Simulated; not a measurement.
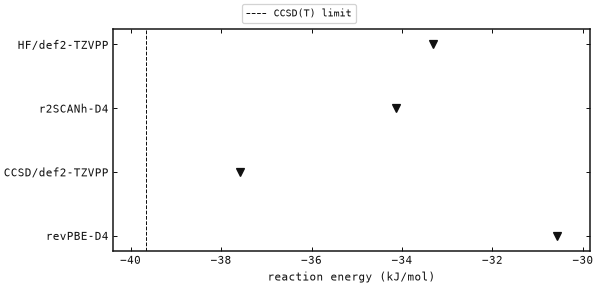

Electronic reaction energy of C₂H₁₁NSi₂ (C[SiH2]N(C)[SiH3]) + GeH₂BrCl ([Cl][GeH2][Br]) → CH₈ClNSi₂ (CN([SiH3])[SiH2]Cl) + CH₅BrGe ([CH3][GeH2][Br]) (SMILES in brackets) at several levels (functionals in def2-TZVPP unless a basis is named), isolated molecules at PBE0-D4 triple-zeta geometries, minima by their frequencies, no zero-point or thermal terms. The line is frozen-core CCSD(T) at the basis limit (MP2 extrapolated from triple and quadruple zeta, plus CCSD(T) less MP2 in a smaller set). The distance of CCSD/def2-TZVPP to the limit includes basis error.

Which level comes closest to the line (CCSD(T) limit), and which misses most?

Closest CCSD/def2-TZVPP (−37.6 kJ/mol), against −39.7 kJ/mol; farthest revPBE-D4 (−30.6 kJ/mol).

Give the values.

| level | kJ/mol | less CCSD(T) limit |
| --- | --- | --- |
| HF/def2-TZVPP | −33.3 | 6.3 |
| r2SCANh-D4 | −34.1 | 5.5 |
| CCSD/def2-TZVPP | −37.6 | 2.1 |
| revPBE-D4 | −30.6 | 9.1 |
| CCSD(T) limit | −39.7 | 0.0 |

Caveats: no scalar relativity up to krypton; outer-core shells are correlated without core-valence functions, which makes the correlated values less sure; one conformer of each flexible molecule.
